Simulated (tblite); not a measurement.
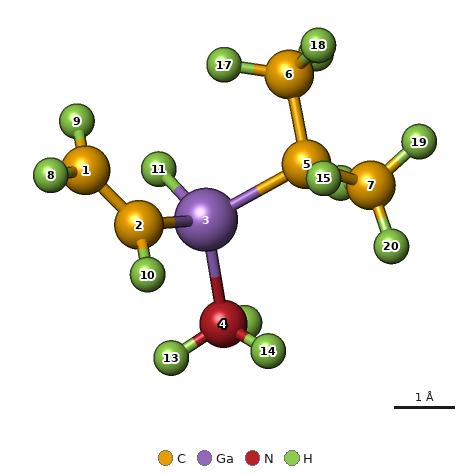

Fig. 1: The input geometry (ball-and-stick view, seen at a tilt; atoms are numbered from 1 in the order of the input). Sticks mark near contacts. Bond lengths as drawn: C–C 1.31 to 1.54 Å, C–Ga 1.99 Å, C–H 1.08 to 1.11 Å, Ga–H 1.62 Å, Ga–N 1.88 Å and H–N 1.03 to 1.06 Å.

## Geometry relaxation of C₅H₁₄GaN

- system: C₅H₁₄GaN
- method: GFN2-xTB geometry optimisation, gas phase (tblite 0.8.0)

It belongs to a series of runs on one base structure; here: constitutional isomer.

## The program's output
```
step      E/eV     max force
  0    -594.40086    2.874
  1    -594.65945    1.915
  2    -594.82237    1.116
  3    -594.91449    0.734
  4    -594.98916    0.597
  5    -595.03057    0.520
  6    -595.07587    0.541
  7    -595.10612    0.413
  8    -595.12568    0.279
  9    -595.13662    0.272
 10    -595.15263    0.333
 11    -595.16946    0.296
 12    -595.18069    0.228
 13    -595.18746    0.210
 14    -595.19466    0.203
 15    -595.20327    0.233
 16    -595.21058    0.177
 17    -595.21458    0.123
 18    -595.21689    0.113
 19    -595.21968    0.144
 20    -595.22422    0.190
 21    -595.23023    0.177
 22    -595.23654    0.182
 23    -595.24253    0.165
 24    -595.24868    0.164
 25    -595.25567    0.201
 26    -595.26284    0.192
 27    -595.26861    0.196
 28    -595.27313    0.213
 29    -595.27745    0.162
 30    -595.28149    0.136
 31    -595.28484    0.169
 32    -595.28786    0.137
 33    -595.29118    0.148
 34    -595.29551    0.166
 35    -595.30063    0.227
 36    -595.30530    0.319
 37    -595.31164    0.269
 38    -595.31993    0.197
 39    -595.32689    0.190
 40    -595.33169    0.148
 41    -595.33527    0.107
 42    -595.33734    0.105
 43    -595.33897    0.121
 44    -595.34064    0.116
 45    -595.34261    0.128
 46    -595.34425    0.105
 47    -595.34667    0.094
 48    -595.34917    0.109
 49    -595.35141    0.120
 50    -595.35342    0.135
 51    -595.35573    0.115
 52    -595.35816    0.152
 53    -595.35791    0.184
 54    -595.36132    0.090
 55    -595.36215    0.072
 56    -595.36338    0.044
 57    -595.36389    0.049
 58    -595.36474    0.053
 59    -595.36522    0.054
 60    -595.36576    0.043
 61    -595.36622    0.058
 62    -595.36683    0.062
 63    -595.36747    0.053
 64    -595.36807    0.053
 65    -595.36856    0.051
 66    -595.36900    0.049
 67    -595.36944    0.046
 68    -595.36993    0.057
 69    -595.37045    0.058
 70    -595.37097    0.053
 71    -595.37152    0.057
 72    -595.37216    0.061
 73    -595.37294    0.074
 74    -595.37391    0.081
 75    -595.37508    0.105
 76    -595.37636    0.113
 77    -595.37757    0.088
 78    -595.37848    0.061
 79    -595.37912    0.048
 80    -595.37977    0.066
 81    -595.38074    0.102
 82    -595.38225    0.125
 83    -595.38427    0.113
 84    -595.38617    0.085
 85    -595.38664    0.151
 86    -595.38836    0.086
 87    -595.38921    0.066
 88    -595.39024    0.069
 89    -595.39077    0.045
 90    -595.39123    0.052
 91    -595.39175    0.044
 92    -595.39214    0.041
 93    -595.39256    0.040
 94    -595.39295    0.037
 95    -595.39329    0.029
 96    -595.39350    0.030
 97    -595.39368    0.035
 98    -595.39397    0.038
 99    -595.39445    0.047
100    -595.39506    0.050
101    -595.39557    0.039
102    -595.39593    0.042
103    -595.39624    0.033
104    -595.39649    0.026
105    -595.39669    0.030
106    -595.39684    0.033
107    -595.39703    0.034
108    -595.39736    0.033
109    -595.39790    0.042
110    -595.39851    0.056
111    -595.39909    0.060
112    -595.39961    0.052
113    -595.40016    0.042
114    -595.40061    0.065
115    -595.40099    0.030
116    -595.40118    0.031
117    -595.40135    0.028
118    -595.40158    0.027
119    -595.40180    0.032
120    -595.40195    0.024
121    -595.40207    0.025
122    -595.40221    0.028
123    -595.40240    0.034
124    -595.40264    0.034
125    -595.40291    0.064
126    -595.40329    0.067
127    -595.40384    0.078
128    -595.40460    0.051
129    -595.40538    0.056
130    -595.40588    0.116
131    -595.40633    0.084
132    -595.40679    0.043
133    -595.40727    0.029
134    -595.40771    0.057
135    -595.40816    0.045
136    -595.40856    0.078
137    -595.40896    0.044
138    -595.40933    0.049
139    -595.40979    0.052
140    -595.41030    0.053
141    -595.41097    0.051
142    -595.41153    0.047
143    -595.41195    0.042
144    -595.41215    0.039
145    -595.41249    0.048
146    -595.41271    0.037
147    -595.41292    0.039
148    -595.41304    0.024
149    -595.41313    0.023
150    -595.41322    0.029
151    -595.41330    0.035
152    -595.41338    0.021
153    -595.41346    0.024
154    -595.41356    0.024
155    -595.41367    0.029
156    -595.41380    0.028
157    -595.41393    0.022
158    -595.41404    0.031
159    -595.41412    0.042
160    -595.41421    0.038
161    -595.41430    0.020
162    -595.41438    0.020
163    -595.41449    0.024
164    -595.41461    0.035
165    -595.41473    0.035
166    -595.41485    0.032
167    -595.41496    0.029
168    -595.41505    0.040
169    -595.41515    0.030
170    -595.41525    0.026
171    -595.41535    0.016
172    -595.41540    0.020
173    -595.41545    0.013
174    -595.41548    0.012
175    -595.41551    0.012
176    -595.41553    0.009
```

## Trajectory as extended XYZ (Å, eV, eV/Å), 5 of the 177 frames kept, from step=0 to step=176
```
21
Properties=species:S:1:pos:R:3:forces:R:3 step=0 energy=-594.40086
C    -2.2855    2.0471   -0.2473   -0.4300   0.9540  -0.3560
C    -1.9558    0.9804    0.4338   -0.0650  -1.7580   1.0450
Ga   -0.6737   -0.3578   -0.2860    0.0730   2.4950  -1.4240
N    -1.2100   -2.0748    0.2600   -0.8400  -1.7750   1.7090
C     1.1267    0.1388    0.3943   -0.0660  -0.2430  -0.2260
C     1.6764    1.1992   -0.5728   -0.2010   0.5560   0.9620
C     2.0354   -1.0887    0.3216   -0.3110   0.0160   0.4420
H    -2.9820    2.7553    0.1932    0.1440   0.3580  -0.4650
H    -1.8578    2.1956   -1.2421   -0.3780   0.1930   0.3200
H    -2.3930    0.8340    1.4474    0.0310   0.3410  -0.3790
H    -0.7009   -0.2812   -1.9004   -0.0340  -0.3700   0.3900
H    -0.7306   -2.7975   -0.2933   -0.4580   0.0070   0.1890
H    -2.2594   -2.1474    0.2268    1.1340  -0.2860  -0.1040
H    -0.9221   -2.2130    1.2747   -0.4250   0.0640  -1.2220
H     1.0608    0.5722    1.3997    0.4620  -0.1170   0.1430
H     2.3989    0.7129   -1.2119   -0.1210   0.2890  -0.5140
H     0.8317    1.6727   -1.1057    0.5350  -0.0960  -0.1640
H     2.1809    1.9617    0.0343    0.0640   0.0580  -0.4490
H     3.0880   -0.7966    0.3430   -0.0240  -0.3460   0.2390
H     1.7536   -1.7337    1.1792    0.5530  -0.1030  -0.5400
H     1.8095   -1.5623   -0.6491    0.3570  -0.2350   0.4060
21
Properties=species:S:1:pos:R:3:forces:R:3 step=44 energy=-595.34064
C    -2.5478    2.1260   -0.2643   -0.0110   0.0160  -0.0290
C    -2.1329    1.0472    0.3953   -0.0090   0.0170   0.0040
Ga   -0.7079   -0.1392   -0.3730    0.0860  -0.0330  -0.0710
N    -1.2618   -2.1229    0.3631   -0.0040  -0.0340   0.0110
C     1.2140    0.1157    0.3079    0.0670  -0.0120   0.0440
C     1.8533    1.2189   -0.5509   -0.0170  -0.0090   0.0220
C     2.1487   -1.1005    0.3469    0.0060  -0.0130   0.0070
H    -3.2511    2.8451    0.1366   -0.0530   0.0170   0.0460
H    -2.1985    2.3335   -1.2662    0.0190   0.0050  -0.0830
H    -2.5284    0.9191    1.4050    0.0010  -0.0170   0.0490
H    -0.9099   -0.6068   -1.8709    0.0140   0.0640  -0.0040
H    -0.7031   -2.7419   -0.2208    0.0010  -0.0670   0.0320
H    -2.2434   -2.2925    0.1550   -0.0100  -0.0230   0.0060
H    -1.0897   -2.3516    1.3393   -0.0080   0.0000   0.0080
H     1.1499    0.5078    1.3369    0.0120   0.0220   0.0210
H     2.0622    0.8361   -1.5518   -0.0130   0.0340   0.0030
H     1.1691    2.0686   -0.6506    0.0330  -0.0050   0.0280
H     2.7887    1.5740   -0.1114    0.0040  -0.0070  -0.0510
H     3.1547   -0.8031    0.6565   -0.0380   0.0060  -0.0340
H     1.7978   -1.8542    1.0558   -0.0520   0.0220  -0.0240
H     2.2271   -1.5625   -0.6390   -0.0290   0.0170   0.0150
21
Properties=species:S:1:pos:R:3:forces:R:3 step=88 energy=-595.39024
C    -2.7875    1.9725   -0.3669    0.0110  -0.0240   0.0480
C    -2.1604    1.0711    0.3869   -0.0260   0.0560  -0.0300
Ga   -0.6088   -0.0077   -0.3106    0.0060  -0.0050  -0.0080
N    -1.2529   -2.0137    0.3875    0.0030   0.0000  -0.0150
C     1.3164    0.1404    0.4032    0.0210  -0.0080  -0.0070
C     1.9787    1.2238   -0.4613    0.0020  -0.0130   0.0210
C     2.1056   -1.1668    0.2621   -0.0040  -0.0140  -0.0090
H    -3.5847    2.6072    0.0064    0.0010  -0.0150  -0.0340
H    -2.5262    2.1118   -1.4088    0.0000  -0.0130   0.0130
H    -2.4815    1.0076    1.4308    0.0230   0.0030   0.0070
H    -0.6620   -0.3605   -1.8498   -0.0160  -0.0070   0.0180
H    -0.5965   -2.7055    0.0331   -0.0010  -0.0170   0.0010
H    -2.1775   -2.2308    0.0211    0.0180   0.0130  -0.0050
H    -1.2853   -2.0894    1.4016    0.0010  -0.0030   0.0110
H     1.3790    0.4595    1.4542    0.0200   0.0220  -0.0160
H     1.8671    0.9691   -1.5181    0.0090   0.0110  -0.0420
H     1.5006    2.1916   -0.2948   -0.0350   0.0230   0.0020
H     3.0447    1.3245   -0.2472    0.0160  -0.0070   0.0390
H     3.1738   -1.0007    0.4245   -0.0350   0.0000   0.0010
H     1.7673   -1.9086    0.9889   -0.0100  -0.0110  -0.0090
H     1.9810   -1.5784   -0.7431   -0.0050   0.0080   0.0130
21
Properties=species:S:1:pos:R:3:forces:R:3 step=132 energy=-595.40679
C    -2.9300    1.7940   -0.4113    0.0130   0.0080   0.0200
C    -2.0953    1.1985    0.4366    0.0030  -0.0100  -0.0220
Ga   -0.5819    0.0730   -0.2764    0.0120   0.0000  -0.0120
N    -1.2590   -1.9373    0.3984   -0.0010  -0.0090   0.0150
C     1.3609    0.1375    0.4014    0.0030  -0.0070   0.0060
C     2.0890    1.2465   -0.3740   -0.0200  -0.0170   0.0010
C     2.0731   -1.2019    0.1748    0.0070  -0.0020  -0.0060
H    -3.7532    2.4286   -0.1040   -0.0100   0.0120   0.0200
H    -2.8132    1.6682   -1.4813   -0.0080  -0.0210   0.0020
H    -2.2483    1.3803    1.5038   -0.0110   0.0120  -0.0400
H    -0.7348   -0.3146   -1.8018   -0.0040   0.0190  -0.0010
H    -0.5832   -2.6290    0.0811   -0.0210  -0.0020  -0.0030
H    -2.1545   -2.1404   -0.0404    0.0120   0.0150  -0.0130
H    -1.3713   -2.0316    1.4051    0.0150  -0.0030   0.0110
H     1.4336    0.3858    1.4712    0.0200  -0.0180  -0.0010
H     2.0055    1.0760   -1.4499   -0.0150  -0.0260  -0.0190
H     1.6417    2.2189   -0.1543   -0.0060   0.0060   0.0080
H     3.1507    1.2875   -0.1203    0.0010  -0.0020   0.0340
H     3.1467   -1.1121    0.3545   -0.0030  -0.0030  -0.0070
H     1.6844   -1.9752    0.8419    0.0040   0.0310   0.0250
H     1.9303   -1.5359   -0.8558    0.0100   0.0180  -0.0170
21
Properties=species:S:1:pos:R:3:forces:R:3 step=176 energy=-595.41553
C    -3.0288    1.6422   -0.4056    0.0000  -0.0020  -0.0010
C    -1.9978    1.3286    0.3736   -0.0070  -0.0050  -0.0020
Ga   -0.5435    0.1017   -0.2984    0.0020   0.0010  -0.0060
N    -1.3062   -1.8771    0.3897   -0.0030   0.0000   0.0040
C     1.3843    0.1078    0.4154    0.0080  -0.0030  -0.0040
C     2.1290    1.2576   -0.2785    0.0000   0.0000   0.0000
C     2.0968   -1.2172    0.1206    0.0050  -0.0040  -0.0010
H    -3.8297    2.3082   -0.1046   -0.0020   0.0010  -0.0040
H    -3.1112    1.2360   -1.4073    0.0060  -0.0030   0.0060
H    -1.9653    1.7876    1.3637    0.0010  -0.0030   0.0020
H    -0.7251   -0.3312   -1.8098   -0.0040   0.0050  -0.0010
H    -0.7170   -2.6005   -0.0168   -0.0040   0.0000   0.0000
H    -2.2438   -1.9820    0.0084   -0.0030   0.0010   0.0010
H    -1.3508   -2.0223    1.3955    0.0020   0.0040   0.0020
H     1.4404    0.2885    1.4999    0.0030   0.0000  -0.0030
H     2.0987    1.1248   -1.3631    0.0000   0.0020   0.0070
H     1.6539    2.2139   -0.0435    0.0030   0.0030   0.0000
H     3.1757    1.3046    0.0319   -0.0050   0.0000   0.0010
H     3.1688   -1.1419    0.3153    0.0000   0.0060   0.0020
H     1.6982   -2.0220    0.7424   -0.0030   0.0000  -0.0040
H     1.9642   -1.4903   -0.9291    0.0000  -0.0040   0.0010
```

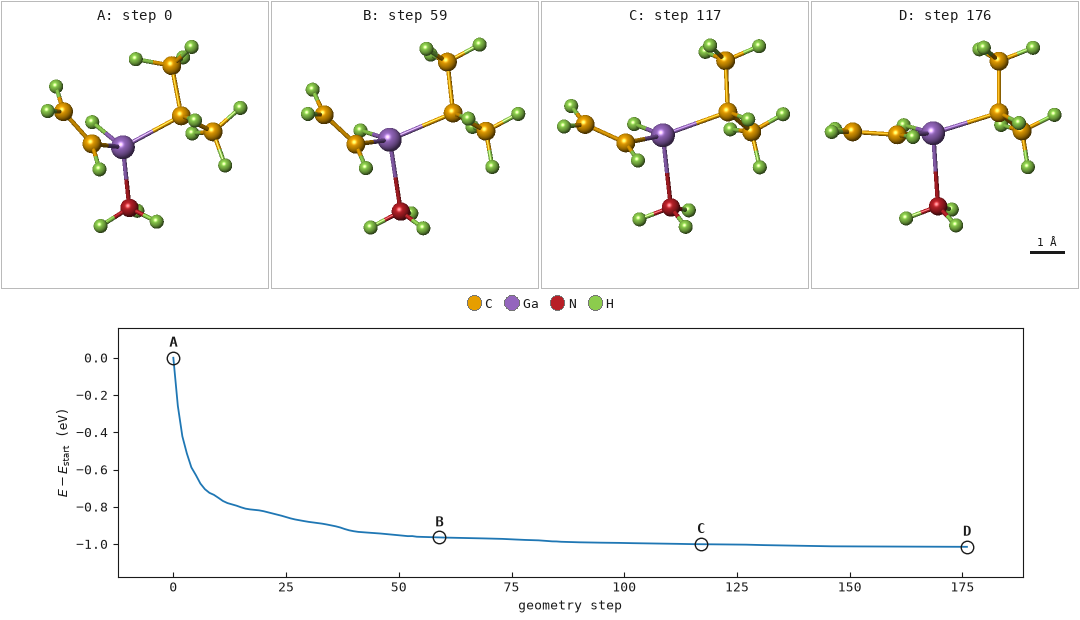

Fig. 2: Frames of the relaxation (ball-and-stick view, seen at a tilt) above the curves, on which the letters mark them (steps are counted from 0).

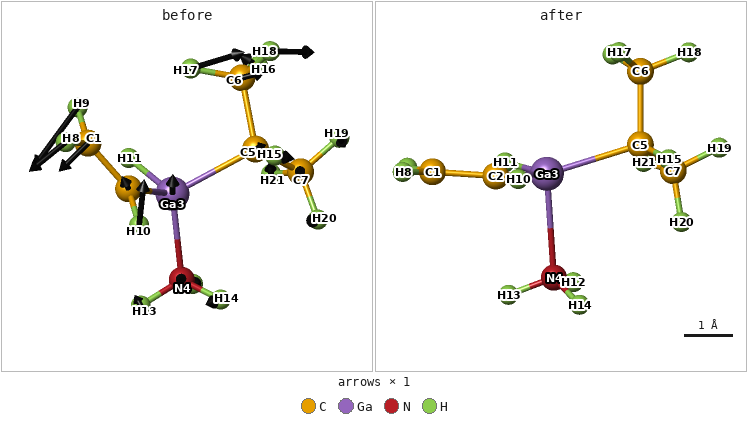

Fig. 3: Before (left) and after (right) the relaxation, at one scale (ball-and-stick view, seen at a tilt). The black arrows give the displacements, at true length. After 176 geometry steps the energy has fallen by 1.015 eV. Largest force component: 2.5 eV/Å at the start, 0.008 eV/Å at the end. H9 moves most after the best rigid fit: 1.60 Å. By element the largest moves are H 1.60 Å, C 0.87 Å, Ga 0.48 Å, N 0.25 Å. Distances before and after: Ga3–N4 1.880 → 2.230 Å, Ga3–C5 1.988 → 2.056 Å, N4–H14 1.064 → 1.017 Å, N4–H13 1.052 → 1.018 Å. Among the angles that change: N4–Ga3–H11 109.2° → 90.7°, C2–Ga3–C5 107.0° → 123.9°, N4–Ga3–C5 112.8° → 102.5°. (Atoms are counted from 1 in the order of the input.)

The run was set up as follows.

## Input
```
{"job": {"kind": "relax", "xc": "GFN2-xTB", "basis": "xTB"}, "charge": 0, "multiplicity": 1}
C     -2.285500     2.047100    -0.247300
C     -1.955800     0.980400     0.433800
Ga    -0.673700    -0.357800    -0.286000
N     -1.210000    -2.074800     0.260000
C      1.126700     0.138800     0.394300
C      1.676400     1.199200    -0.572800
C      2.035400    -1.088700     0.321600
H     -2.982000     2.755300     0.193200
H     -1.857800     2.195600    -1.242100
H     -2.393000     0.834000     1.447400
H     -0.700900    -0.281200    -1.900400
H     -0.730600    -2.797500    -0.293300
H     -2.259400    -2.147400     0.226800
H     -0.922100    -2.213000     1.274700
H      1.060800     0.572200     1.399700
H      2.398900     0.712900    -1.211900
H      0.831700     1.672700    -1.105700
H      2.180900     1.961700     0.034300
H      3.088000    -0.796600     0.343000
H      1.753600    -1.733700     1.179200
H      1.809500    -1.562300    -0.649100
```

The first line tells a small driver script what to run in tblite; the rest is the geometry in Å.

Launched with:
```bash
OMP_NUM_THREADS=1 python <driver script> task.json out
```

## Summary

| quantity | value |
| --- | --- |
| outcome | converged |
| total energy | −595.4155 eV |
| hardware | 1 CPU thread, shared host |
| wall time | 2.2 s |
| peak memory | 0.18 GiB |

Hardware used: one thread of Arm Neoverse N1. The machine was shared with other jobs.
